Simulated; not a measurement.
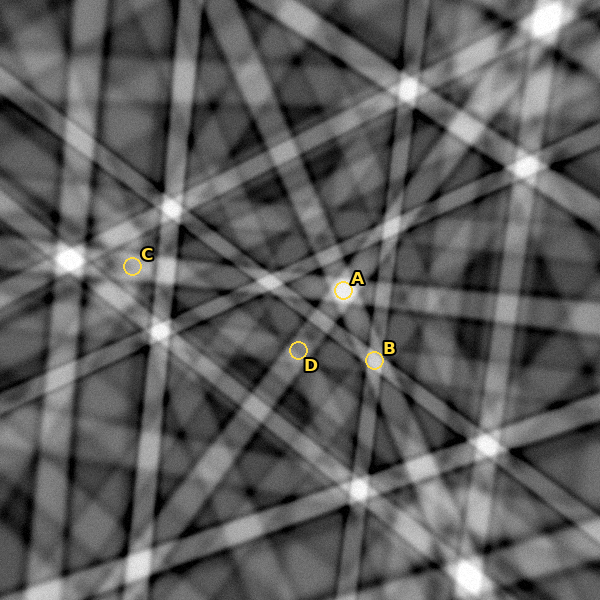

Simulated Kikuchi (electron backscatter) pattern at 10 kV: kinematic bands of width 2θ(Bragg) in gnomonic projection, seen from the camera side; the frame spans ±42° from its centre. Crystal: Pa₂N₃, space group R-3m (No. 166), a = 3.586 Å, c = 27.394 Å (hexagonal axes). Structure: coordinates from a relaxation at fixed volume with DFT PBEsol, scalar-relativistic, plane waves, PAW; the starting structure was generated, so it need not be a known form of this composition.

Pole A is [001] and pole B is [-1-21].

Index the poles C and D.

C is [-331], 34.2° from A and 41.9° from B. D is [-2-11], 12.8° from A and 12.7° from B.

Which band joins A and B, and how wide is it?

It comes from the planes common to both zones. The strongest order is 2 -1 0 with d = 1.793 Å, so the band is 2θ = 3.9° wide (λ = 0.1220 Å).

Timing: a run of the PBEsol fixed-volume relaxation behind this (5 atoms in its input) took 2.4 min of wall time on 4 threads of Arm Neoverse V1, with a peak memory of 0.96 GiB. The host was shared, so the time is rough. The program was a development build.
